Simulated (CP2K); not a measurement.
# GFN2-xTB run of C2H6B (SMILES [CH2]BC)

What is the vertical electron affinity of C2H6B at GFN2-xTB? 

The results are computed with CP2K 2026.2.

2 further runs of the same task are left out: 1 that didn't finish, 1 set aside as unsound or not needed.

**1. The molecule**

The species is C2H6B (9 atoms), meant as a doublet with charge 0. As SMILES, `[CH2]BC`. Geometry: relaxed at PBE0-D4/def2-TZVP. This is one conformer, not always the lowest.

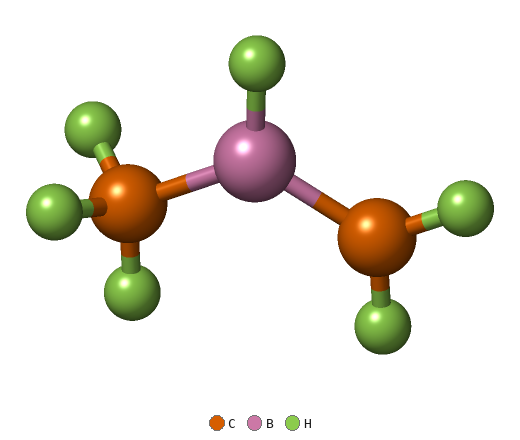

Viewed from a chosen angle; carbon orange, boron pink, hydrogen green.

**2. A single-point energy at GFN2-xTB**

Input file mol.inp:

```
&GLOBAL
  PROJECT mol
  RUN_TYPE ENERGY
  PRINT_LEVEL MEDIUM
&END GLOBAL
&FORCE_EVAL
  METHOD QS
  &DFT
    MULTIPLICITY 2
    UKS T
    &QS
      METHOD XTB
      EPS_DEFAULT 1.0E-10
      &XTB
        GFN_TYPE TBLITE
        &TBLITE
          METHOD GFN2
        &END TBLITE
        CHECK_ATOMIC_CHARGES F
      &END XTB
    &END QS
    &POISSON
      PERIODIC NONE
      POISSON_SOLVER ANALYTIC
    &END POISSON
    &SCF
      SCF_GUESS ATOMIC
      EPS_SCF 1.0E-07
      MAX_SCF 150
      ADDED_MOS 8
      &DIAGONALIZATION
        ALGORITHM STANDARD
      &END DIAGONALIZATION
      &MIXING
        METHOD DIRECT_P_MIXING
        ALPHA 0.4
      &END MIXING
      &SMEAR ON
        METHOD FERMI_DIRAC
        ELECTRONIC_TEMPERATURE [K] 300
        FIXED_MAGNETIC_MOMENT 1.0
      &END SMEAR
    &END SCF
    &PRINT
      &MOMENTS
        PERIODIC F
        REFERENCE COM
        MAX_MOMENT 1
      &END MOMENTS
      &MO ON
        ENERGIES T
        OCCUPATION_NUMBERS T
        NDIGITS 6
        &EACH
          QS_SCF 0
        &END EACH
        ADD_LAST NUMERIC
      &END MO
      &HIRSHFELD OFF
      &END HIRSHFELD
    &END PRINT
  &END DFT
  &SUBSYS
    &CELL
      ABC 15 15.4 15.2
      PERIODIC NONE
    &END CELL
    &COORD
      SCALED T
      C    0.43767667   0.54762987   0.42216118
      B    0.50647000   0.53448052   0.49535855
      C    0.52868333   0.44351299   0.53500987
      H    0.39991000   0.49427273   0.39358882
      H    0.42205000   0.61072078   0.39406250
      H    0.54495667   0.59719481   0.52324671
      H    0.49125000   0.38927922   0.50709539
      H    0.60009000   0.42993506   0.52741776
      H    0.51796333   0.44422078   0.60641118
    &END COORD
  &END SUBSYS
&END FORCE_EVAL
```

Command:

```console
$ OMP_NUM_THREADS=1 cp2k.psmp -i mol.inp > mol.out 2>&1
```

Output:

```text
CP2K| version string:                                       CP2K version 2026.2
[...]
 GLOBAL| Method name                                                        CP2K
[...]
 GLOBAL| Run type                                                         ENERGY
[...]
                             - Atoms:                                          9
[...]
                             - Spherical basis functions:                     18
[...]
 Number of electrons:                                                          9
[...]
  *** SCF run converged in    17 steps ***
[...]
  Fermi energy:                                                -0.29754993223314
[...]
 TB_DIPOLE| Moment [Debye]         -0.26786313      -0.15148559      -0.25388278
 TB_DIPOLE| Derivative [a.u.]       0.00000000       0.00000000       0.00000000
[...]
 ENERGY| Total FORCE_EVAL ( QS ) energy [hartree]             -8.486871338464065
[...]
```

It took 0.24 s on 1 thread of Arm Neoverse V2, shared host.

**3. The singlet anion**

Input file molecule.inp:

```
&FORCE_EVAL
  METHOD QUICKSTEP
  &DFT
    CHARGE -1
    &QS
      METHOD XTB
      EPS_DEFAULT 1.0E-10
      &XTB
        GFN_TYPE TBLITE
        &TBLITE
          METHOD GFN2
        &END TBLITE
        CHECK_ATOMIC_CHARGES F
      &END XTB
    &END QS
    ! cluster boundary conditions
    &POISSON
      PERIODIC NONE
      POISSON_SOLVER ANALYTIC
    &END POISSON
    ! self-consistent field
    &SCF
      SCF_GUESS ATOMIC
      EPS_SCF 1.0E-07
      MAX_SCF 150
      ADDED_MOS 8
      &DIAGONALIZATION
        ALGORITHM STANDARD
      &END DIAGONALIZATION
      &MIXING
        METHOD DIRECT_P_MIXING
        ALPHA 0.4
      &END MIXING
      &SMEAR ON
        METHOD FERMI_DIRAC
        ELECTRONIC_TEMPERATURE [K] 300
      &END SMEAR
    &END SCF
    &PRINT
      &MOMENTS
        PERIODIC F
        REFERENCE COM
        MAX_MOMENT 1
      &END MOMENTS
      &MO ON
        ENERGIES T
        OCCUPATION_NUMBERS T
        NDIGITS 6
        &EACH
          QS_SCF 0
        &END EACH
        ADD_LAST NUMERIC
      &END MO
      &HIRSHFELD OFF
      &END HIRSHFELD
    &END PRINT
  &END DFT
  &SUBSYS
    &CELL
      ABC 15 15.4 15.2
      PERIODIC NONE
    &END CELL
    &COORD
      SCALED T
      C    0.43767667   0.54762987   0.42216118
      B    0.50647000   0.53448052   0.49535855
      C    0.52868333   0.44351299   0.53500987
      H    0.39991000   0.49427273   0.39358882
      H    0.42205000   0.61072078   0.39406250
      H    0.54495667   0.59719481   0.52324671
      H    0.49125000   0.38927922   0.50709539
      H    0.60009000   0.42993506   0.52741776
      H    0.51796333   0.44422078   0.60641118
    &END COORD
  &END SUBSYS
&END FORCE_EVAL

&GLOBAL
  PROJECT_NAME molecule
  RUN_TYPE ENERGY
  PRINT_LEVEL MEDIUM
&END GLOBAL
```

Command:

```console
$ OMP_NUM_THREADS=1 cp2k.psmp -i molecule.inp > molecule.out 2>&1
```

Output:

```text
CP2K| version string:                                       CP2K version 2026.2
[...]
 GLOBAL| Method name                                                        CP2K
[...]
 GLOBAL| Run type                                                         ENERGY
[...]
                             - Atoms:                                          9
[...]
                             - Spherical basis functions:                     18
[...]
 Number of electrons:                                                         18
[...]
  *** SCF run converged in    16 steps ***
[...]
  Fermi energy:                                                 0.07460122324094
[...]
 TB_DIPOLE| Moment [Debye]          0.76712158      -1.66634795       1.10584948
 TB_DIPOLE| Derivative [a.u.]       0.00000000       0.00000000       0.00000000
[...]
 ENERGY| Total FORCE_EVAL ( QS ) energy [hartree]             -8.684858794394149
[...]
```

Run time: 0.26 s. Hardware: 1 thread of Arm Neoverse V2, shared host.

**4. What came out**

Level: GFN2-xTB.

| quantity | value |
| --- | --- |
| doublet C2H6B: total energy | -8.48687 Eh |
| doublet C2H6B: dipole moment (from atomic charges alone) | 0.40 D |
| doublet C2H6B: HOMO energy (highest over α and β) | -10.33 eV |
| doublet C2H6B: LUMO energy (lowest over α and β) | -9.36 eV |
| doublet C2H6B: dispersion energy | -7.88 kJ/mol |
| singlet anion: total energy | -8.68486 Eh |
| singlet anion: HOMO energy | -1.41 eV |
| singlet anion: LUMO energy | 2.93 eV |
| singlet anion: HOMO–LUMO gap | 4.34 eV |
| singlet anion: dispersion energy | -12.35 kJ/mol |
| vertical electron affinity (to the singlet anion) | 5.388 eV |

At fixed nuclei the extra electron is bound by 5.39 eV (520 kJ/mol). A minimal valence basis can't be trusted even for the sign of an electron affinity. xTB total energies overstate such differences by several eV unless an empirical shift is taken off; none is applied here. The dipole (doublet C2H6B) comes from point charges on the atoms alone, without atomic dipoles, so it is partial.
